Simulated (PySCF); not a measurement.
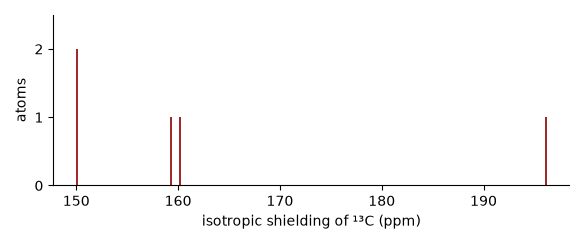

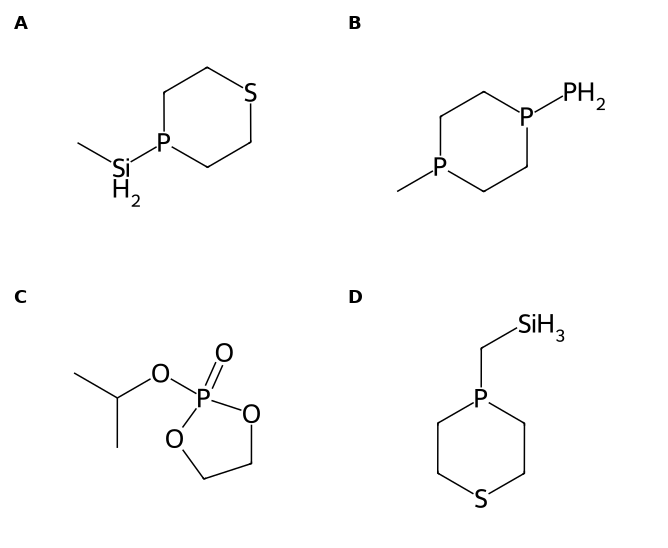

The sticks are computed shieldings of one of the molecules, for one fixed geometry (GFN2-xTB) with near-equal lines merged to their mean. Low shielding means a high chemical shift. Method: GIAO PBE0/pcSseg-1 NMR shielding, non-relativistic, gas phase (PySCF 2.14.0).

Question: Which molecule gives this pattern?

Answer: A, `C[SiH2]P1CCSCC1`. Its 5 C atoms give lines at 150.0 (2 atoms), 159.3, 160.2, 196.1 ppm.

The geometry is semi-empirical. Around P, Si such bond lengths and angles can be off by a tenth of an ångström or more and by several degrees, and values that hang on the shape move with them.

Time and hardware: 4 timed runs behind this (PBE0/pcSseg-1 NMR shielding; inputs of 21 atoms) took 2.1 to 2.5 min of wall time each, on one thread (processor not recorded).
